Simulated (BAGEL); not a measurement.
# [CHO2]− (formate(1-)): HF/STO-3G (density fitting with cc-pvqz-jkfit)

What is the vertical singlet–triplet gap of [CHO2]− (formate(1-)) at HF/STO-3G (density fitting with cc-pvqz-jkfit)? 

The results are computed with BAGEL 1.2.2.

2 further runs of the same task are left out: 2 set aside as unsound or not needed.

### Step 1. The structure to begin with

[CHO2]− has 4 atoms, charge -1, and is taken as a singlet. SMILES: `O=C[O-]`. Geometry: relaxed at PBE0-D4/def2-TZVPD.

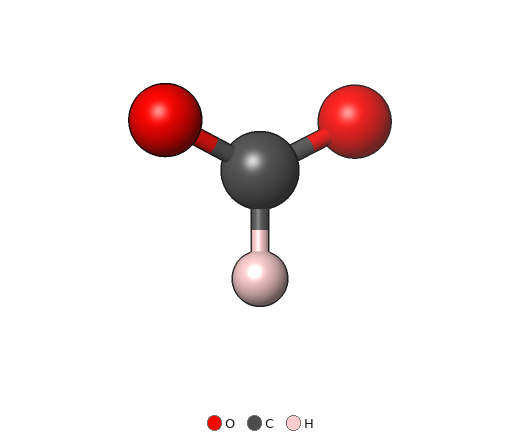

Viewed from a chosen angle; oxygen red, carbon dark grey, hydrogen pink.

### Step 2. The energy at HF/STO-3G (density fitting with cc-pvqz-jkfit)

Contents of job.json:

```json
{ "bagel": [

{
  "title": "molecule",
  "basis": "sto-3g",
  "df_basis": "cc-pvqz-jkfit",
  "angstrom": true,
  "geometry": [
    { "atom": "O", "xyz": [      -1.183780,       0.021190,       0.418310 ] },
    { "atom": "C", "xyz": [      -0.008510,      -0.020630,       0.007780 ] },
    { "atom": "O", "xyz": [       0.790720,      -0.973690,      -0.058790 ] },
    { "atom": "H", "xyz": [       0.401570,       0.973130,      -0.367300 ] }
  ]
},

{ "title": "hf", "charge": -1 },

{ "title": "print", "file": "orbitals.molden", "orbitals": true }

]}
```

Command:

```bash
$ BAGEL_NUM_THREADS=1 BAGEL job.json > job.out
```

The log of the run:

```text
* using 1 threads per process

  ===============================================================
  ===============================================================

  *** Geometry ***

  { "atom" : "O", "xyz" : [     -2.237020,      0.040043,      0.790491 ] },
  { "atom" : "C", "xyz" : [     -0.016082,     -0.038985,      0.014702 ] },
  { "atom" : "O", "xyz" : [      1.494244,     -1.840007,     -0.111097 ] },
  { "atom" : "H", "xyz" : [      0.758857,      1.838949,     -0.694096 ] },

  Number of auxiliary basis functions:      369

  Since a DF basis is specified, we compute 2- and 3-index integrals:
    o Being stored without compression. Storage requirement is 0.001 GB

  Number of basis functions:       16
  Number of electrons      :       23

    * METHOD: MOLECULE                             0.06

  *** RHF ***

  === Nuclear Repulsion ===
    62.7600278489

      * DIIS with orbital gradients will be used.

  === RHF iteration (sto-3g) ===
      0       -185.29427291          0.04801941           0.00
      1       -185.42905386          0.02024949           0.00
      2       -185.45423436          0.00181488           0.00
      3       -185.45472452          0.00028725           0.00
      4       -185.45473882          0.00005836           0.00
      5       -185.45473934          0.00001525           0.00
      6       -185.45473938          0.00000215           0.00
      7       -185.45473938          0.00000034           0.00
      8       -185.45473938          0.00000007           0.00
      9       -185.45473938          0.00000002           0.00
     10       -185.45473938          0.00000001           0.00
    * SCF iteration converged.

    * Permanent dipole moment:
           (   -0.103598,    -0.251011,     0.094755) a.u.

    * METHOD: HF                                   0.06

    * METHOD: PRINT                                0.00

  ===============================================================
```

Run time: 0.28 s. Hardware: 1 thread of Arm Neoverse V2, shared host.

### Step 3. The triplet at the same level

Contents of input.json:

```json
{ "bagel" : [

{
  "title" : "molecule",
  "basis" : "sto-3g",
  "df_basis" : "cc-pvqz-jkfit",
  "angstrom" : "true",
  "geometry" : [
    { "atom" : "O", "xyz" : [      -1.183780,       0.021190,       0.418310 ] },
    { "atom" : "C", "xyz" : [      -0.008510,      -0.020630,       0.007780 ] },
    { "atom" : "O", "xyz" : [       0.790720,      -0.973690,      -0.058790 ] },
    { "atom" : "H", "xyz" : [       0.401570,       0.973130,      -0.367300 ] }
  ]
},

{ "title" : "uhf", "charge" : -1, "nopen" : 2 },

{ "title" : "print", "file" : "orbitals.molden", "orbitals" : "true" }

]}
```

Command:

```bash
$ BAGEL_NUM_THREADS=1 BAGEL input.json > input.out
```

The log of the run:

```text
* using 1 threads per process

  ===============================================================
  ===============================================================

  *** Geometry ***

  { "atom" : "O", "xyz" : [     -2.237020,      0.040043,      0.790491 ] },
  { "atom" : "C", "xyz" : [     -0.016082,     -0.038985,      0.014702 ] },
  { "atom" : "O", "xyz" : [      1.494244,     -1.840007,     -0.111097 ] },
  { "atom" : "H", "xyz" : [      0.758857,      1.838949,     -0.694096 ] },

  Number of auxiliary basis functions:      369

  Since a DF basis is specified, we compute 2- and 3-index integrals:
    o Being stored without compression. Storage requirement is 0.001 GB

  Number of basis functions:       16
  Number of electrons      :       23

    * METHOD: MOLECULE                             0.06

  *** Open-shell HF ***

  === Nuclear Repulsion ===
    62.7600278489

      * DIIS with orbital gradients will be used.

  === UHF iteration (sto-3g) ===
      0       -185.17093869          0.05679603           0.01
      1       -185.25052498          0.01353974           0.01
      2       -185.25552195          0.00351890           0.01
      3       -185.25600913          0.00112373           0.01
      4       -185.25613540          0.00020468           0.01
      5       -185.25613930          0.00004238           0.01
      6       -185.25613978          0.00001319           0.01
      7       -185.25613985          0.00001370           0.01
      8       -185.25613985          0.00001355           0.01
      9       -185.25613984          0.00000910           0.01
     10       -185.25613984          0.00000272           0.01
     11       -185.25613984          0.00000053           0.01
     12       -185.25613984          0.00000024           0.01
     13       -185.25613984          0.00000018           0.01
     14       -185.25613984          0.00000005           0.01
     15       -185.25613984          0.00000003           0.01
     16       -185.25613984          0.00000002           0.01
     17       -185.25613984          0.00000001           0.01
    * SCF iteration converged.

    * S^2 (UHF) is 2.0157

    * Permanent dipole moment:
           (   -0.110302,    -0.267239,     0.100871) a.u.

    * METHOD: UHF                                  0.13

    * METHOD: PRINT                                0.00

  ===============================================================
```

Wall time 0.36 s (1 thread of Arm Neoverse V2, shared host).

### Step 4. Results

Level: HF/STO-3G (density fitting with cc-pvqz-jkfit).

```
                                                      quantity          value
                                         singlet: total energy  -185.45474 Eh
                                          singlet: HOMO energy        2.36 eV
                                          singlet: LUMO energy       18.77 eV
singlet: HOMO–LUMO gap (to an unbound level, set by the basis)       16.41 eV
                                         triplet: total energy  -185.25614 Eh
                                                 triplet: ⟨S²⟩          2.016
              vertical energy of the triplet above the singlet       5.404 eV
```

In words: At this shape the triplet lies 5.40 eV (125 kcal/mol) above the singlet. For an anion a state so high probably lies above electron detachment. In a minimal basis such a difference can be off by several eV, whatever the method. The HOMO (singlet) lies at positive energy, 2.36 eV: the electron is unbound at this level or held by a compact basis; values depend on the basis.
